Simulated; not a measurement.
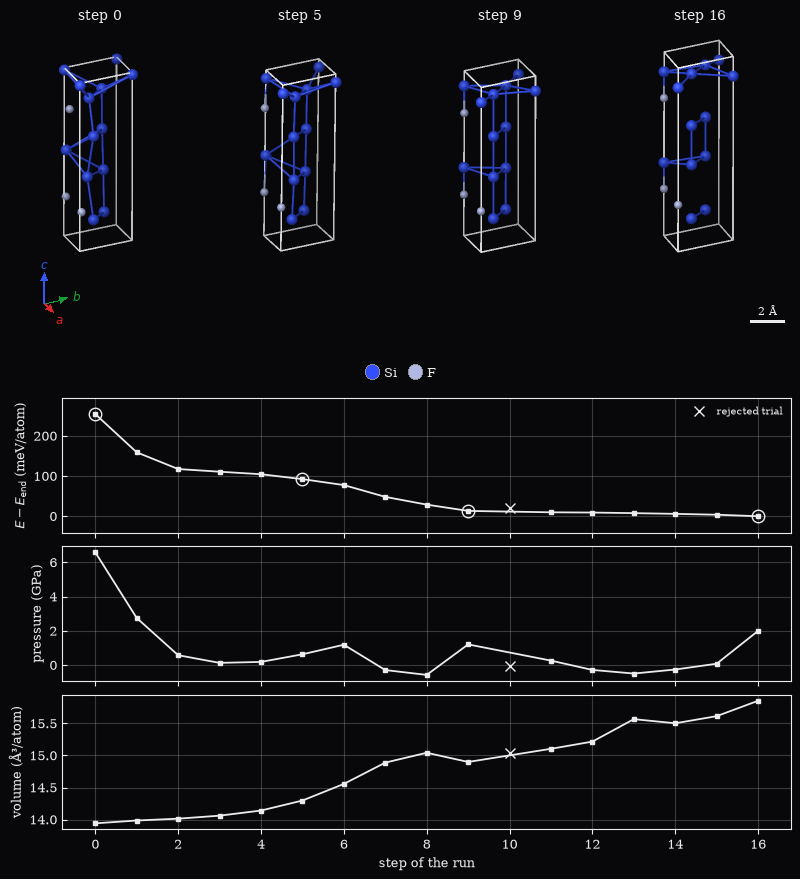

Frames of a relaxation of crystalline Si$_{5}$F (a generated structure, set up in P1) (coarse preliminary run), marked on the history of the run. Style: ball-and-stick. Shown: the cell of the calculation, slightly off an axis.

The calculation used DFT PBE, scalar-relativistic, plane waves, PAW.

Input file:
```yaml
crystal:
  lattice:
    - [4.2891594735, -0.0368626342, 0.0154618627]
    - [-2.1765037145, 3.7609871152, -0.0135832167]
    - [0.0365872362, -0.0159905227, 10.422565114]
  atoms:
    - { symbol: Si, position: [0.3099038614, 0.6586185801, 0.3788383678] }
    - { symbol: Si, position: [0.3491522903, 0.6131347886, 0.8690351353] }
    - { symbol: Si, position: [0.3646940144, 0.6579436933, 0.1334246353] }
    - { symbol: Si, position: [0.3021112983, 0.6358041361, 0.6235191185] }
    - { symbol: Si, position: [0.6896849522, 0.3575101207, 0.1350408741] }
    - { symbol: Si, position: [0.7156209218, 0.3479635023, 0.6358824682] }
    - { symbol: Si, position: [0.5925497514, 0.2667788129, 0.3882800376] }
    - { symbol: Si, position: [0.6127712621, 0.2933677499, 0.8576999501] }
    - { symbol: Si, position: [1.0165404724, 1.0365079727, 0.5092098962] }
    - { symbol: Si, position: [-0.0054334181, 0.0067797454, -0.0143327881] }
    - { symbol: F, position: [0.9938328356, 1.0370576175, 0.2300381074] }
    - { symbol: F, position: [1.0585717582, 1.0885332805, 0.7533641977] }
basis:
  ecutwfc: 420
kpoints:
  mp_grid: { grid: [6, 6, 2] }
hamiltonian:
  xc: pbe
scf:
  occupations: { method: gaussian, width: 0.2 }
  lower_state_search: "off"
output:
  forces: true
  stress: true
  eigenvalues: true
relax:
  adjacent_minimum: "off"
  f_tol: 0.025
  max_steps: 60
  cell: { stress_tol: 0.25 }
```

Run as
```bash
dft run input.yaml --threads 1 --pin off --max-ram 2560MiB --backend cpu --events-out ev --progress --plain --runs-dir out
```

Question: What happens along the run?

Answer: The run was cut off at its time limit before the relaxation converged, so the last structure is only a point on the way. The largest move relative to the cell is that of Si9, 1.27 Å roughly along −c. Largest moves by element: Si 1.27 Å, F 0.35 Å. Cell: a 4.289 → 4.317 Å (+0.7 %), b 4.345 → 4.562 Å (+5.0 %), c 10.423 → 11.388 Å (+9.3 %), α 90.4° → 90.1°, β 89.6° → 90.0°, γ 120.6° → 122.0°. Volume +13.7 %. Near-neighbour distances that change, for instance: Si9–F11 2.912 → 1.624 Å, Si4–Si9 2.538 → 3.718 Å, Si6–Si9 2.640 → 3.740 Å, Si2–F12 2.303 → 3.209 Å. New bonds form: Si10–F12 (2.44 → 1.63 Å), Si9–F11 (2.91 → 1.62 Å). Bonds break: Si6–Si8 (2.34 → 3.22 Å). Bond angles that change, for instance: Si2–Si10–Si8 122.2° → 166.8°, Si4–Si1–Si9 57.7° → 95.5°, Si3–Si2–Si10 61.4° → 95.9°. The space group stays P1 (No. 1). The energy falls by 254 meV per atom in 15 accepted moves (16 points after the start). Largest force component: 2.5 eV/Å at the start, 0.53 eV/Å at the end. The pressure goes from 6.59 to 2.00 GPa. The line search rejected the trial step at point 10 of the run. The run took 5.5 min on 1 thread of Intel(R) Xeon(R) Platinum 8488C (Sapphire Rapids) (shared host), peak memory 0.54 GiB. From step 0 to 5: F12 moves most (0.42 Å), volume +2.6 %, energy −162 meV per atom. From step 5 to 9: Si9 moves most (0.72 Å), volume +4.2 %, energy −79.1 meV per atom. From step 9 to 16: Si atoms move most (0.26 Å), volume +6.4 %, energy −13.3 meV per atom.

```json
{"step": "0", "E − E(0), meV/atom": "0.00", "largest force component, eV/Å": "2.4876", "pressure, GPa": "6.59", "volume, Å³/atom": "13.941", "note": ""}
{"step": "1", "E − E(0), meV/atom": "-95.20", "largest force component, eV/Å": "1.2009", "pressure, GPa": "2.75", "volume, Å³/atom": "13.985", "note": ""}
{"step": "2", "E − E(0), meV/atom": "-136.78", "largest force component, eV/Å": "0.2366", "pressure, GPa": "0.58", "volume, Å³/atom": "14.014", "note": ""}
{"step": "3", "E − E(0), meV/atom": "-143.44", "largest force component, eV/Å": "0.3252", "pressure, GPa": "0.13", "volume, Å³/atom": "14.061", "note": ""}
{"step": "4", "E − E(0), meV/atom": "-149.73", "largest force component, eV/Å": "0.5925", "pressure, GPa": "0.19", "volume, Å³/atom": "14.141", "note": ""}
{"step": "5", "E − E(0), meV/atom": "-161.93", "largest force component, eV/Å": "0.5575", "pressure, GPa": "0.63", "volume, Å³/atom": "14.297", "note": ""}
{"step": "6", "E − E(0), meV/atom": "-176.73", "largest force component, eV/Å": "1.6627", "pressure, GPa": "1.19", "volume, Å³/atom": "14.556", "note": ""}
{"step": "7", "E − E(0), meV/atom": "-206.10", "largest force component, eV/Å": "0.8660", "pressure, GPa": "-0.29", "volume, Å³/atom": "14.889", "note": ""}
{"step": "8", "E − E(0), meV/atom": "-225.40", "largest force component, eV/Å": "0.4244", "pressure, GPa": "-0.57", "volume, Å³/atom": "15.043", "note": ""}
{"step": "9", "E − E(0), meV/atom": "-241.04", "largest force component, eV/Å": "0.2609", "pressure, GPa": "1.21", "volume, Å³/atom": "14.899", "note": ""}
{"step": "10", "E − E(0), meV/atom": "-234.19", "largest force component, eV/Å": "1.0874", "pressure, GPa": "-0.06", "volume, Å³/atom": "15.036", "note": "rejected"}
{"step": "11", "E − E(0), meV/atom": "-244.54", "largest force component, eV/Å": "0.0458", "pressure, GPa": "0.26", "volume, Å³/atom": "15.104", "note": ""}
{"step": "12", "E − E(0), meV/atom": "-245.13", "largest force component, eV/Å": "0.0555", "pressure, GPa": "-0.28", "volume, Å³/atom": "15.217", "note": ""}
{"step": "13", "E − E(0), meV/atom": "-246.61", "largest force component, eV/Å": "0.2538", "pressure, GPa": "-0.49", "volume, Å³/atom": "15.567", "note": ""}
{"step": "14", "E − E(0), meV/atom": "-248.39", "largest force component, eV/Å": "0.1492", "pressure, GPa": "-0.26", "volume, Å³/atom": "15.503", "note": ""}
{"step": "15", "E − E(0), meV/atom": "-250.53", "largest force component, eV/Å": "0.1245", "pressure, GPa": "0.08", "volume, Å³/atom": "15.614", "note": ""}
{"step": "16", "E − E(0), meV/atom": "-254.32", "largest force component, eV/Å": "0.5306", "pressure, GPa": "2.00", "volume, Å³/atom": "15.854", "note": ""}
```
